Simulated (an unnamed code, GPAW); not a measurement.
# Cutoff, mesh and smearing for a 10-layer slab of Sr(110), part 2 of 3

Aim: the settings at which the work function of a 10-layer slab of Sr(110) stops moving.

GPAW 26.7.0 and the unnamed code; unnamed-code plane waves; slab in vacuum with a dipole correction, relaxation; PAW set soft_1 (the session's first sound run).

So far: The structure; Relaxing the atoms.

### 2. Relaxing the atoms (continued)

The electrostatic potential energy of an electron (with the applied field's), less the Fermi level, planar mean oscillates, so the rows of the table below give means over windows of 2.09 Å about each position, cut where the curve ends. Its maxima inside the range that stand out by 2 % of the span (Å: eV): 10.2: -0.992, 12.2: -0.852, 14.3: -0.881, 16.6: -0.885, 18.7: -0.966, 20.8: -0.958, 22.9: -0.857, 25.1: -1.07, 27.0: -1.19. Its minima: 9.0: -8.76, 11.2: -8.42, 13.3: -8.56, 15.4: -8.47, 17.6: -8.55, 19.7: -8.58, 21.8: -8.54, 24.1: -8.52, 26.1: -8.44, 28.2: -8.70.

Table of electrostatic potential energy of an electron (with the applied field's), less the Fermi level, planar mean by z; means over each step:

| z (Å) | electrostatic potential energy of an electron (with the applied field's), less the Fermi level, planar mean (eV) |
| --- | --- |
| 1.04 | 2.59 |
| 3.13 | 2.59 |
| 5.22 | 2.55 |
| 7.31 | 1.33 |
| 9.40 | -4.30 |
| 11.49 | -4.12 |
| 13.58 | -4.18 |
| 15.67 | -4.18 |
| 17.77 | -4.21 |
| 19.85 | -4.23 |
| 21.95 | -4.20 |
| 24.03 | -4.23 |
| 26.12 | -4.25 |
| 28.21 | -4.19 |
| 30.30 | 1.99 |
| 32.39 | 2.58 |
| 34.48 | 2.59 |
| 36.58 | 2.59 |

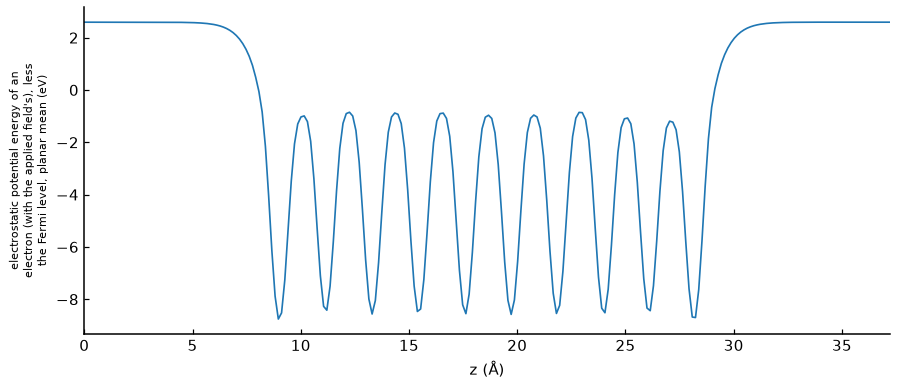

Electrostatic potential energy of an electron (with the applied field's), less the Fermi level, planar mean, plotted against z.

The valence density, planar mean oscillates, so the rows of the table below give means over windows of 2.09 Å about each position, cut where the curve ends. Its maxima inside the range that stand out by 2 % of the span (Å: e/Å³): 9.0: 0.258, 11.2: 0.266, 13.3: 0.265, 15.4: 0.265, 17.6: 0.265, 19.7: 0.266, 21.8: 0.265, 24.1: 0.265, 26.1: 0.267, 28.1: 0.259. Its minima: 10.0: 0.0780, 12.2: 0.0762, 14.3: 0.0766, 16.6: 0.0776, 18.7: 0.0797, 20.8: 0.0789, 22.9: 0.0777, 25.1: 0.0852, 27.2: 0.0850.

The valence density, planar mean by z; means over each step:

```
z (Å)  valence density, planar mean (e/Å³)
 3.13                               1.6e-5
 5.22                               6.4e-4
 7.31                               0.0250
 9.40                                0.174
11.49                                0.180
13.58                                0.180
15.67                                0.180
17.77                                0.181
19.85                                0.182
21.95                                0.181
24.03                                0.182
26.12                                0.184
28.21                                0.171
30.30                              0.00867
32.39                               3.0e-4
34.48                               7.1e-6
```

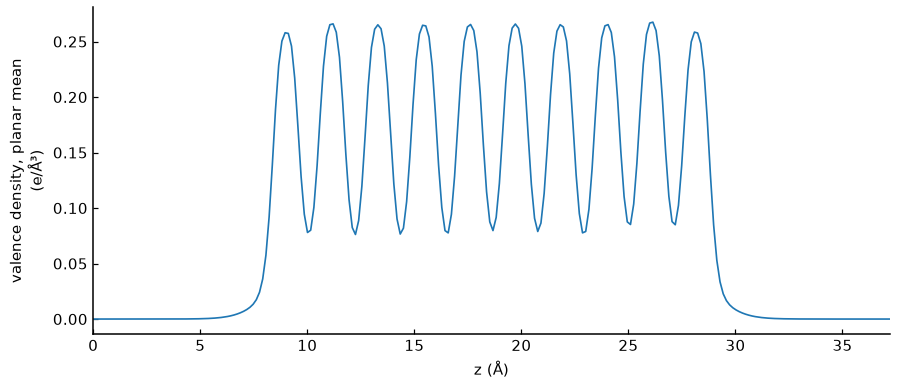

Valence density, planar mean, plotted against z.

The relaxation lowered the energy of the cell by 0.00596 eV.

### 3. The slab's potential

With the geometry fixed, the planar mean of the potential gives the vacuum level on each side.

This step: GPAW, PAW setups; slab in vacuum (GPAW 26.7.0).

The input, run.py:

```python
import json
import numpy as np
from ase import Atoms
from gpaw import GPAW, PW

slab = Atoms(
    ['Sr', 'Sr', 'Sr', 'Sr', 'Sr', 'Sr', 'Sr', 'Sr', 'Sr', 'Sr'],
    positions=[
        [3.04000, 2.14960, 9.00000],
        [0.00000, 0.00000, 11.14960],
        [3.04000, 2.14960, 13.29921],
        [0.00000, 0.00000, 15.44881],
        [3.04000, 2.14960, 17.59842],
        [0.00000, 0.00000, 19.71798],
        [3.04000, 2.14960, 21.84366],
        [0.00000, 0.00000, 23.99833],
        [3.04000, 2.14960, 26.08121],
        [0.00000, 0.00000, 28.16962]],
    cell=[[6.08, 0.0, 0.0], [0.0, 4.29921, 0.0], [0.0, 0.0, 37.34644]],
    pbc=[True, True, False])

slab.calc = GPAW(mode=PW(400), xc='PBE', kpts={'size': (5, 7, 1), 'gamma': True},
                 occupations={'name': 'fermi-dirac', 'width': 0.1}, nbands='160%',
                 convergence={'density': 1e-05}, maxiter=200,
                 poissonsolver={'dipolelayer': 'xy'},
                 symmetry={'tolerance': 1e-3}, txt='slab.txt')
result = {}
energy = slab.get_potential_energy()
fermi = slab.calc.get_fermi_level()
v = slab.calc.get_electrostatic_potential().mean((0, 1)) - fermi
n = slab.calc.get_pseudo_density().mean((0, 1))
L = slab.cell[2, 2]
z = np.arange(len(v)) * L / len(v)
low, high = slab.positions[:, 2].min(), slab.positions[:, 2].max()
below, above = np.interp([low - 6.8, high + 6.8], z, v)
slopes = [np.interp(x, z, np.gradient(v, z)) for x in (low - 6.8, high + 6.8)]
eps = np.array([[slab.calc.get_eigenvalues(k, s) for k in range(len(slab.calc.get_ibz_k_points()))]
                for s in range(slab.calc.get_number_of_spins())]) - fermi
top, bottom = eps[eps < 0].max(), eps[eps > 0].min()
dipole = slab.get_dipole_moment()[2]
print(f'energy {energy:.4f} eV, Fermi level {fermi:.4f} eV, dipole {dipole:.5f} e A')
print(f'potential 6.8 A off the faces, from the Fermi level: lower {below:.4f} eV, upper {above:.4f} eV')
print(f'slope of the potential there: lower {slopes[0]:.5f}, upper {slopes[1]:.5f} eV/A')
print(f'nearest levels on the mesh: {top:.4f} and {bottom:.4f} eV')
print('magnetic moment', round(slab.get_magnetic_moment(), 3))
result.update(energy=energy, fermi=fermi, dipole=dipole, below=below, above=above, slopes=slopes, edges=[top, bottom],
              z=z.tolist(), v=v.tolist(), n=n.tolist(), positions=slab.positions.tolist(),
              forces=slab.get_forces(apply_constraint=False).tolist(), moments=slab.get_magnetic_moments().tolist())
json.dump(result, open('result.json', 'w'))
```

Command:

```
$ OMP_NUM_THREADS=1 OPENBLAS_NUM_THREADS=1 python run.py
```

Numbers of over 12 decimals in the logs are rounded to 6 here.

The program printed:

```text
energy -15.3572 eV, Fermi level 0.9319 eV, dipole -0.00026 e A
potential 6.8 A off the faces, from the Fermi level: lower 2.5927 eV, upper 2.5949 eV
slope of the potential there: lower -0.00016, upper 0.00017 eV/A
nearest levels on the mesh: -0.0204 and 0.0121 eV
magnetic moment 0.0
```

Numbers from this step:

| Item | Value |
| --- | --- |
| dipole along the normal | -2.65e-4 e·Å |
| levels nearest the Fermi level on the mesh | -0.02045, 0.01207 eV from the Fermi level |
| upper work function | 2.595 eV |
| lower work function | 2.593 eV |

The electrostatic potential energy of an electron (without an applied field's), less the Fermi level, planar mean oscillates, so the rows of the table below give means over windows of 2.13 Å about each position, cut where the curve ends. Its maxima inside the range that stand out by 2 % of the span (Å: eV): 10.1: -0.964, 12.2: -0.835, 14.4: -0.848, 16.5: -0.839, 18.7: -0.933, 20.8: -0.928, 22.9: -0.809, 25.1: -1.04, 27.1: -1.16. Its minima: 9.0: -7.05, 11.1: -6.72, 13.3: -6.82, 15.5: -6.84, 17.6: -6.86, 19.6: -6.72, 21.9: -6.83, 24.0: -6.87, 26.0: -6.77, 28.2: -7.11.

The electrostatic potential energy of an electron (without an applied field's), less the Fermi level, planar mean by z; means over each step:

| z (Å) | electrostatic potential energy of an electron (without an applied field's), less the Fermi level, planar mean (eV) |
| --- | --- |
| 1.06 | 2.59 |
| 3.19 | 2.59 |
| 5.32 | 2.55 |
| 7.46 | 0.954 |
| 9.58 | -3.56 |
| 11.71 | -3.39 |
| 13.84 | -3.43 |
| 15.97 | -3.43 |
| 18.11 | -3.49 |
| 20.23 | -3.49 |
| 22.36 | -3.42 |
| 24.50 | -3.55 |
| 26.62 | -3.63 |
| 28.75 | -2.57 |
| 30.89 | 2.36 |
| 33.02 | 2.59 |
| 35.14 | 2.59 |

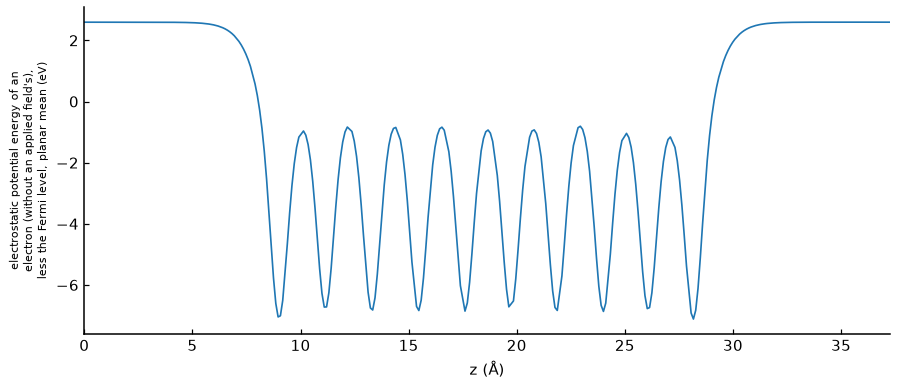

Electrostatic potential energy of an electron (without an applied field's), less the Fermi level, planar mean against z.

The pseudo valence density, planar mean oscillates, so the rows of the table below give means over windows of 2.13 Å about each position, cut where the curve ends. Its maxima inside the range that stand out by 2 % of the span (Å: e/Å³): 9.0: 0.302, 11.1: 0.309, 13.2: 0.306, 15.4: 0.304, 17.5: 0.302, 19.6: 0.304, 21.8: 0.305, 23.9: 0.302, 26.0: 0.311, 28.2: 0.304. Its minima: 10.0: 0.0757, 12.2: 0.0759, 14.3: 0.0769, 16.4: 0.0778, 18.6: 0.0811, 20.7: 0.0797, 22.8: 0.0773, 25.0: 0.0837, 27.1: 0.0822.

Pseudo valence density, planar mean against z; means over each step:

```
z (Å)  pseudo valence density, planar mean (e/Å³)
 3.19                                      1.9e-5
 5.32                                      7.8e-4
 7.46                                      0.0344
 9.58                                       0.175
11.71                                       0.179
13.84                                       0.178
15.97                                       0.178
18.11                                       0.180
20.23                                       0.180
22.36                                       0.178
24.50                                       0.183
26.62                                       0.184
28.75                                       0.143
30.89                                     0.00346
33.02                                      1.1e-4
35.14                                      2.2e-6
```

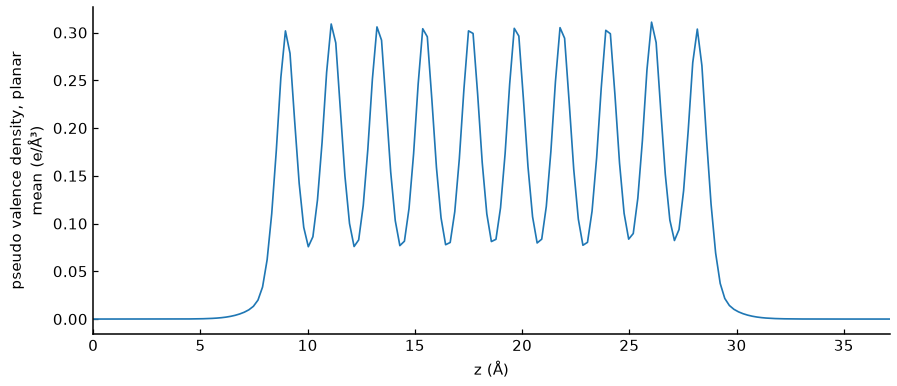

Pseudo valence density, planar mean, plotted against z.

Force by atom:

```csv
atom,x (eV/Å),y (eV/Å),z (eV/Å),size
Sr1,0.0000,0.0000,0.0639,0.0639
Sr2,0.0000,0.0000,0.0182,0.0182
Sr3,0.0000,0.0000,-0.0632,0.0632
Sr4,0.0000,0.0000,-0.0050,0.0050
Sr5,0.0000,0.0000,-0.0282,0.0282
Sr6,0.0000,0.0000,0.0020,0.0020
Sr7,0.0000,0.0000,0.0007,0.0007
Sr8,0.0000,0.0000,-0.0070,0.0070
Sr9,0.0000,0.0000,0.0029,0.0029
Sr10,0.0000,0.0000,0.0142,0.0142
```

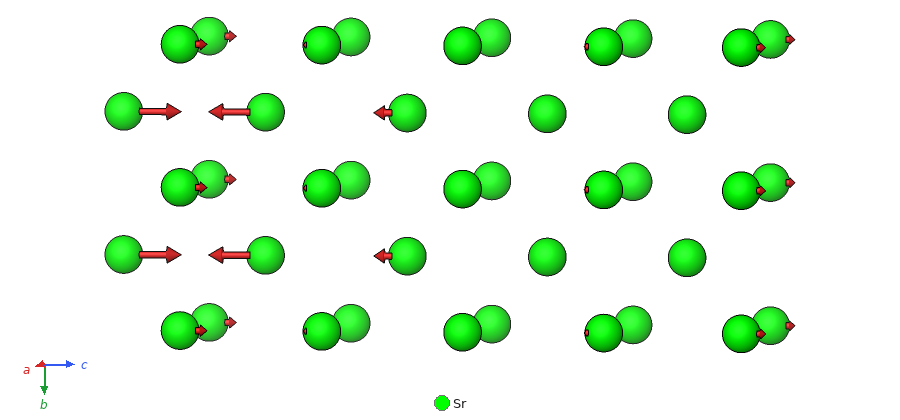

Force as arrows, the longest 0.0639 eV/Å. 1×2×1 cells are drawn. Some periodic images of atoms are drawn too.

The potential is flat to 1.7e-4 eV/Å where it is read, so the vacuum is wide enough. The geometry is the other program's minimum; here the largest force on a free atom is 0.014 eV/Å.

### 4. Cutoff 200

The cutoff limits how sharply the smooth valence waves can vary, which tells mostly near the atoms.

Edit run.py of step 3 so:

```diff
@@ -21,3 +21,3 @@
 
-slab.calc = GPAW(mode=PW(400), xc='PBE', kpts={'size': (5, 7, 1), 'gamma': True},
+slab.calc = GPAW(mode=PW(200), xc='PBE', kpts={'size': (5, 7, 1), 'gamma': True},
                  occupations={'name': 'fermi-dirac', 'width': 0.1}, nbands='160%',
```

The program printed:

```text
energy -12.6323 eV, Fermi level 0.9365 eV, dipole -0.00048 e A
potential 6.8 A off the faces, from the Fermi level: lower 2.5951 eV, upper 2.5975 eV
slope of the potential there: lower -0.00035, upper 0.00028 eV/A
nearest levels on the mesh: -0.0198 and 0.0045 eV
magnetic moment 0.0
```

The run finished. A setting was moved off its sound value on purpose, so it serves as a test and not as the result.

The fault put into the input: a cutoff under that of the base run: the energy of the cell lies 2.7 eV from the base value (ecut = 200).

The two runs compared:

```
                quantity  this run  sound run  difference
upper work function (eV)    2.5975     2.5949     0.00267
lower work function (eV)    2.5951     2.5927     0.00241
```

### 5. Cutoff 300

The cutoff limits how sharply the smooth valence waves can vary, which tells mostly near the atoms.

Edit run.py of step 4 so:

```diff
@@ -21,3 +21,3 @@
 
-slab.calc = GPAW(mode=PW(200), xc='PBE', kpts={'size': (5, 7, 1), 'gamma': True},
+slab.calc = GPAW(mode=PW(300), xc='PBE', kpts={'size': (5, 7, 1), 'gamma': True},
                  occupations={'name': 'fermi-dirac', 'width': 0.1}, nbands='160%',
```

The program printed:

```text
energy -15.0664 eV, Fermi level 0.9319 eV, dipole -0.00020 e A
potential 6.8 A off the faces, from the Fermi level: lower 2.5928 eV, upper 2.5954 eV
slope of the potential there: lower -0.00013, upper 0.00019 eV/A
nearest levels on the mesh: -0.0205 and 0.0127 eV
magnetic moment 0.0
```

The run finished. A setting was moved off its sound value on purpose, so it serves as a test and not as the result.

The fault put into the input: a cutoff under that of the base run: the energy of the cell lies 0.29 eV from the base value (ecut = 300).

The two runs compared:

| quantity | this run | sound run | difference |
| --- | --- | --- | --- |
| upper work function (eV) | 2.5954 | 2.5949 | 5.0e-4 |
| lower work function (eV) | 2.5928 | 2.5927 | 1.2e-4 |

### 6. Cutoff 700: ecut = 700

The cutoff limits how sharply the smooth valence waves can vary, which tells mostly near the atoms.

Edit run.py of step 5 so:

```diff
@@ -21,3 +21,3 @@
 
-slab.calc = GPAW(mode=PW(300), xc='PBE', kpts={'size': (5, 7, 1), 'gamma': True},
+slab.calc = GPAW(mode=PW(700), xc='PBE', kpts={'size': (5, 7, 1), 'gamma': True},
                  occupations={'name': 'fermi-dirac', 'width': 0.1}, nbands='160%',
```

The program printed:

```text
energy -15.5449 eV, Fermi level 0.9322 eV, dipole -0.00029 e A
potential 6.8 A off the faces, from the Fermi level: lower 2.5928 eV, upper 2.5950 eV
slope of the potential there: lower -0.00016, upper 0.00016 eV/A
nearest levels on the mesh: -0.0204 and 0.0120 eV
magnetic moment 0.0
```

This step gave:

* dipole along the normal: -2.86e-4 e·Å
* levels nearest the Fermi level on the mesh: -0.02043, 0.01200 eV from the Fermi level

The electrostatic potential energy of an electron (without an applied field's), less the Fermi level, planar mean oscillates, so the rows of the table below give means over windows of 2.1 Å about each position, cut where the curve ends. Its maxima inside the range that stand out by 2 % of the span (Å: eV): 10.1: -0.957, 12.2: -0.815, 14.3: -0.865, 16.6: -0.855, 18.7: -0.934, 20.9: -0.959, 23.0: -0.814, 25.1: -1.04, 27.1: -1.17. Its minima: 8.9: -7.01, 11.1: -6.77, 13.3: -6.85, 15.5: -6.82, 17.6: -6.85, 19.7: -6.84, 21.8: -6.79, 24.0: -6.84, 26.1: -6.81, 28.2: -7.12.

The electrostatic potential energy of an electron (without an applied field's), less the Fermi level, planar mean by z; means over each step:

```csv
z (Å),"electrostatic potential energy of an electron (without an applied field's), less the Fermi level, planar mean (eV)"
1.05,2.59
3.15,2.59
5.25,2.55
7.35,1.25
9.45,-3.59
11.55,-3.41
13.65,-3.47
15.75,-3.47
17.85,-3.51
19.95,-3.52
22.05,-3.48
24.15,-3.53
26.25,-3.56
28.35,-3.35
30.45,2.12
32.55,2.58
34.65,2.59
36.75,2.60
```

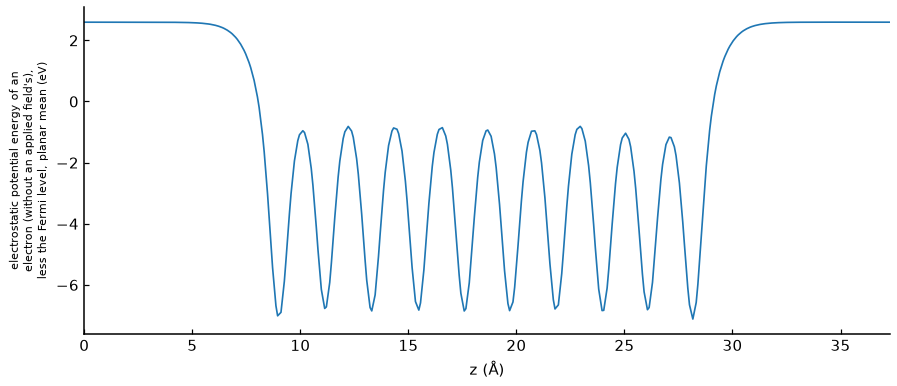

Electrostatic potential energy of an electron (without an applied field's), less the Fermi level, planar mean, plotted against z.

The pseudo valence density, planar mean oscillates, so the rows of the table below give means over windows of 2.18 Å about each position, cut where the curve ends. Its maxima inside the range that stand out by 2 % of the span (Å: e/Å³): 9.0: 0.303, 11.2: 0.309, 13.2: 0.305, 15.4: 0.309, 17.6: 0.310, 19.8: 0.309, 21.8: 0.307, 24.0: 0.310, 26.1: 0.310, 28.2: 0.304. Its minima: 10.1: 0.0761, 12.3: 0.0763, 14.3: 0.0760, 16.5: 0.0752, 18.7: 0.0782, 20.9: 0.0791, 22.9: 0.0754, 25.1: 0.0818, 27.1: 0.0831.

Table of pseudo valence density, planar mean by z; means over each step:

| z (Å) | pseudo valence density, planar mean (e/Å³) |
| --- | --- |
| 3.27 | 2.2e-5 |
| 5.45 | 9.7e-4 |
| 7.63 | 0.0519 |
| 9.81 | 0.177 |
| 11.99 | 0.179 |
| 14.17 | 0.179 |
| 16.35 | 0.179 |
| 18.53 | 0.184 |
| 20.71 | 0.183 |
| 22.89 | 0.179 |
| 25.07 | 0.189 |
| 27.25 | 0.186 |
| 29.43 | 0.0650 |
| 31.61 | 0.00115 |
| 33.79 | 2.6e-5 |

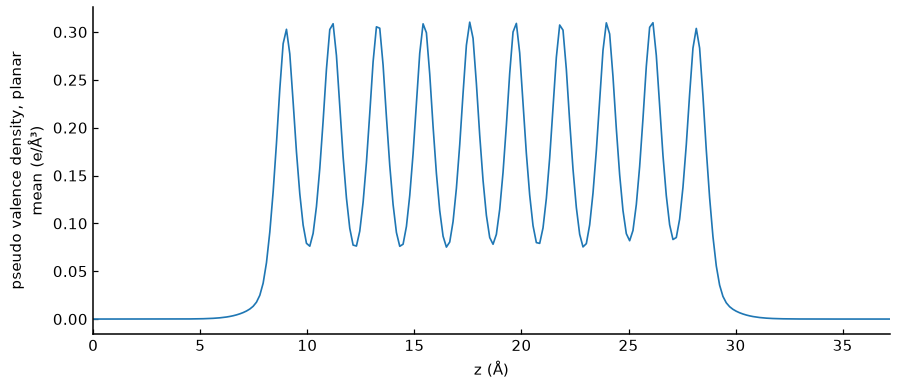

Pseudo valence density, planar mean, plotted against z.

Force by atom:

| atom | x (eV/Å) | y (eV/Å) | z (eV/Å) | size |
| --- | --- | --- | --- | --- |
| Sr1 | 0.0000 | 0.0000 | 0.0636 | 0.0636 |
| Sr2 | 0.0000 | 0.0000 | 0.0181 | 0.0181 |
| Sr3 | 0.0000 | 0.0000 | -0.0630 | 0.0630 |
| Sr4 | 0.0000 | 0.0000 | -0.0048 | 0.0048 |
| Sr5 | 0.0000 | 0.0000 | -0.0280 | 0.0280 |
| Sr6 | 0.0000 | 0.0000 | 0.0022 | 0.0022 |
| Sr7 | 0.0000 | 0.0000 | 0.0010 | 0.0010 |
| Sr8 | 0.0000 | 0.0000 | -0.0069 | 0.0069 |
| Sr9 | 0.0000 | 0.0000 | 0.0031 | 0.0031 |
| Sr10 | 0.0000 | 0.0000 | 0.0146 | 0.0146 |

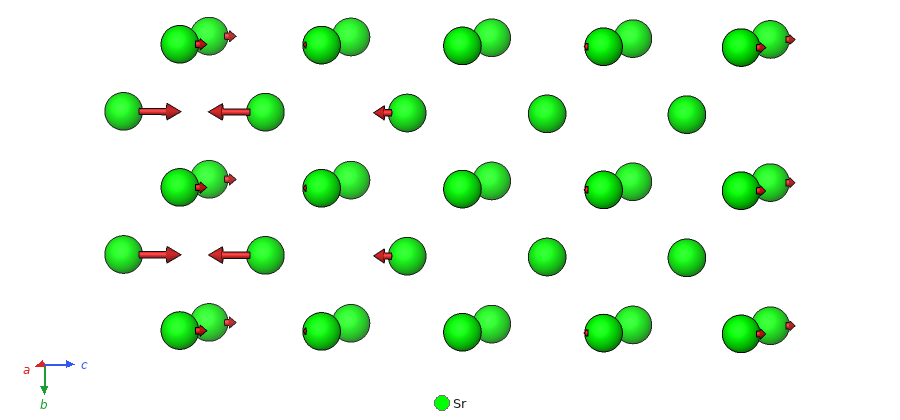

Force as arrows, the longest 0.0636 eV/Å. 1×2×1 cells are drawn. Some periodic images of atoms are drawn too.

The upper face's work function is 2.595 eV, against 2.595 eV in the first plane-wave PBE run at this geometry.

### 7. K mesh 2×2

The mesh in the plane samples the bands: a metal's Fermi level needs it dense, and band edges must lie on it.

Edit run.py of step 6 so:

```diff
@@ -21,3 +21,3 @@
 
-slab.calc = GPAW(mode=PW(700), xc='PBE', kpts={'size': (5, 7, 1), 'gamma': True},
+slab.calc = GPAW(mode=PW(400), xc='PBE', kpts={'size': (2, 2, 1), 'gamma': True},
                  occupations={'name': 'fermi-dirac', 'width': 0.1}, nbands='160%',
```

The program printed:

```text
energy -15.2892 eV, Fermi level 0.9699 eV, dipole -0.00024 e A
potential 6.8 A off the faces, from the Fermi level: lower 2.4793 eV, upper 2.4814 eV
slope of the potential there: lower -0.00025, upper 0.00026 eV/A
nearest levels on the mesh: -0.0045 and 0.0284 eV
magnetic moment 0.0
```

The run finished with changed settings (kpts = [2, 2]); it serves as a test.

Side by side:

```
                quantity  this run  sound run  difference
upper work function (eV)    2.4814     2.5949      -0.113
lower work function (eV)    2.4793     2.5927      -0.113
```

The two runs differ clearly in the upper work function: 2.48 eV against 2.59 eV.

(Continued in part 3 of 3.)

[Logs are printed without paths, hosts, clocks, repeated set-up lines and the standing remarks that a program may print on its own settings, such as how far it seeks lower states.]

[Hosts, paths, dates, database ids (printed as entryN), source tags and the programs' standing remarks are cut or masked in the printed files.]
